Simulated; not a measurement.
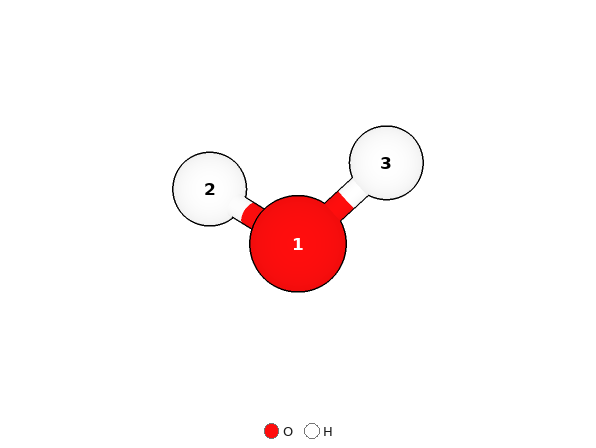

The computed structure is the end point of a PBE0-D4/def2-TZVP optimisation.

Give the bond lengths.

```json
{"bond": "O1–H2", "length (Å)": "0.960"}
{"bond": "O1–H3", "length (Å)": "0.960"}
```

Timing: a run of the PBE0-D4/def2-TZVP relaxation behind this (3 atoms in its input) took 0.7 s (wall time) on 4 threads of Arm Neoverse V1. The host was shared, so the time is rough. The program was a development build.
